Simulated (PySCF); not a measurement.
# C₂H₉F₂SSi₂ (charge +1): NMR shielding calculation

The run: NMR shielding calculation of C₂H₉F₂SSi₂, charge +1. Method and program: GIAO BP86/pcSseg-1 NMR shielding, non-relativistic, gas phase (PySCF 2.14.0).

The geometry comes from this level: GFN2-xTB, coordinate held. Figures and captions count atoms from 1; the log counts them from 0 in places.

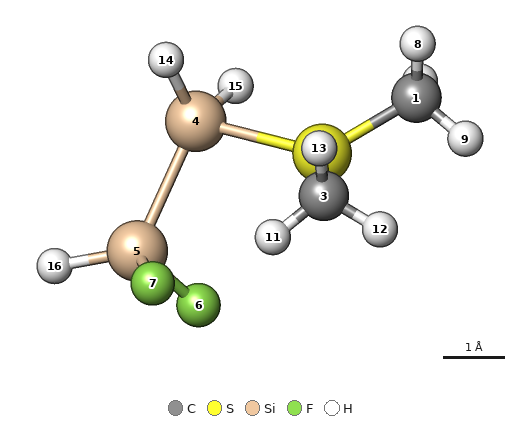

Figure 1. The structure as given in the input (ball-and-stick view, seen at a tilt; atoms are numbered from 1 in the order of the input). Bond lengths as drawn: C–H 1.08 to 1.09 Å, C–S 1.82 Å, F–Si 1.59 to 1.60 Å, H–Si 1.44 to 1.46 Å, Si–Si 2.35 Å and S–Si 2.38 Å.

Input file:
```
{"job": {"kind": "nmr", "xc": "BP86", "basis": "pcSseg-1", "every": 1, "pop": false}, "charge": 1, "multiplicity": 1}
C     -2.308610     1.054904    -0.466677
S     -0.714298     0.202628    -0.242762
C     -1.079527    -1.569332    -0.093213
Si     1.375592     0.897726    -1.139682
Si     2.810891    -0.070069     0.446031
F      2.368518     0.561294     1.834159
F      2.255775    -1.561343     0.582309
H     -2.743674     0.822882    -1.434059
H     -2.957771     0.729126     0.340213
H     -2.104883     2.116449    -0.380698
H     -0.154617    -2.048870     0.207778
H     -1.821520    -1.683837     0.689962
H     -1.440316    -1.974445    -1.035279
H      1.280700     0.326342    -2.484509
H      0.983828     2.302411    -1.096572
H      4.242149    -0.090123     0.310460
```

The first line tells a small driver script what to run in PySCF; the rest is the geometry in Å.

Machine: 1 CPU thread, shared host.

Launch command:
```bash
OMP_NUM_THREADS=1 python <driver script> task.json out
```

Output:
```
coarse grid: 14800 points
cycle   1  E = -1258.1620499421  dE =  6.529e-01  |g| = 8.714e-01  |ddm| = 3.575e+00
cycle   2  E = -1257.5855426149  dE =  5.765e-01  |g| = 2.023e+00  |ddm| = 2.209e+00
cycle   3  E = -1258.2951326047  dE = -7.096e-01  |g| = 1.479e-01  |ddm| = 1.654e+00
cycle   4  E = -1258.2986806359  dE = -3.548e-03  |g| = 8.813e-02  |ddm| = 2.152e-01
cycle   5  E = -1258.3003822383  dE = -1.702e-03  |g| = 2.077e-02  |ddm| = 8.509e-02
cycle   6  E = -1258.3004873400  dE = -1.051e-04  |g| = 5.549e-03  |ddm| = 2.524e-02
cycle   7  E = -1258.3004926210  dE = -5.281e-06  |g| = 2.670e-03  |ddm| = 5.837e-03
final grid: 129576 points
cycle   8  E = -1258.3709436426  dE = -3.789e-05  |g| = 8.302e-03  |ddm| = 1.999e-02
cycle   9  E = -1258.3709158425  dE =  2.780e-05  |g| = 1.467e-02  |ddm| = 1.469e-02
cycle  10  E = -1258.3709558348  dE = -3.999e-05  |g| = 1.663e-03  |ddm| = 1.044e-02
cycle  11  E = -1258.3709562758  dE = -4.409e-07  |g| = 5.140e-04  |ddm| = 1.535e-03
cycle  12  E = -1258.3709563289  dE = -5.310e-08  |g| = 1.198e-04  |ddm| = 4.630e-04
cycle  13  E = -1258.3709563327  dE = -3.884e-09  |g| = 2.502e-05  |ddm| = 1.776e-04
cycle  14  E = -1258.3709563329  dE = -1.166e-10  |g| = 1.215e-05  |ddm| = 2.978e-05
```

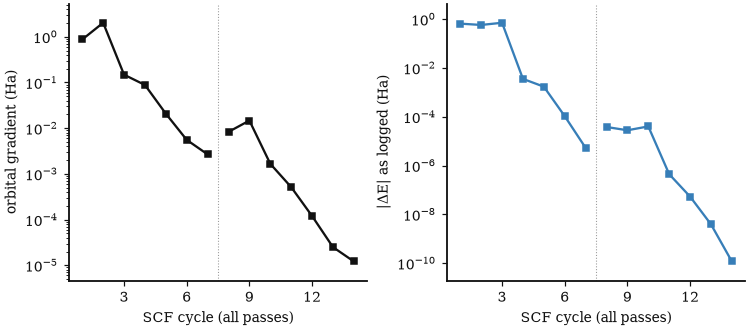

Figure 2. Convergence of the self-consistent field: orbital gradient and size of the energy change against the SCF cycle. The dotted line marks the change from a coarse to the final integration grid. The first 7 cycles use a coarse grid, the final grid takes over at cycle 8, and the field converges after 14 cycles in all.

```
converged SCF energy = -1258.3709563329

GIAO shielding tensors (ppm)
atom      isotropic    diamagn.    paramagn.     s11        s22        s33       span
  0 C      149.543     251.560    -102.017    119.470    142.868    186.290     66.819
  1 S      554.140    1064.949    -510.809    316.425    561.573    784.421    467.996
  2 C      152.549     254.446    -101.897    124.363    146.495    186.788     62.424
  3 Si     326.447     881.941    -555.494    245.600    312.504    421.237    175.637
  4 Si     333.812     878.972    -545.160    307.642    336.042    357.753     50.111
  5 F      296.835     469.571    -172.736    189.768    312.568    388.168    198.400
  6 F      303.024     472.013    -168.988    208.377    317.030    383.666    175.290
  7 H       28.106      29.007      -0.902     23.013     25.841     35.463     12.450
  8 H       28.496      29.769      -1.273     23.413     25.877     36.198     12.784
  9 H       28.801      30.103      -1.302     23.536     26.131     36.736     13.200
 10 H       28.531      32.305      -3.774     22.013     27.865     35.715     13.703
 11 H       28.709      31.078      -2.369     23.899     25.827     36.402     12.503
 12 H       28.317      30.561      -2.244     23.529     25.889     35.532     12.003
 13 H       25.813      29.300      -3.486     21.479     24.798     31.163      9.684
 14 H       26.184      29.921      -3.737     22.503     25.176     30.873      8.371
 15 H       25.577      25.743      -0.166     22.040     22.438     32.251     10.211
```

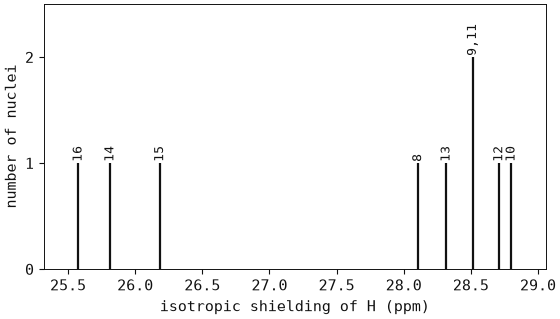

Figure 3. Isotropic shieldings of the hydrogen nuclei in this fixed geometry, labelled by atom number; shielding grows to the right, so chemical shift grows to the left. The least shielded is H16 (25.6 ppm), the most shielded H10 (28.8 ppm).

Results in brief:

| quantity | value |
| --- | --- |
| outcome | converged |
| total energy | −1258.370956 hartree |
| HOMO | −11.15 eV |
| LUMO | −7.55 eV |
| isotropic shielding, C | 149.5 to 152.5 ppm |
| isotropic shielding, S | 554.1 ppm |
| isotropic shielding, Si | 326.4 to 333.8 ppm |
| isotropic shielding, F | 296.8 to 303.0 ppm |
| isotropic shielding, H | 25.6 to 28.8 ppm |
| wall time | 54 s |
| peak memory | 0.74 GiB |

Hardware used: one thread of Intel Xeon Platinum 8259CL. The machine was shared with other jobs.
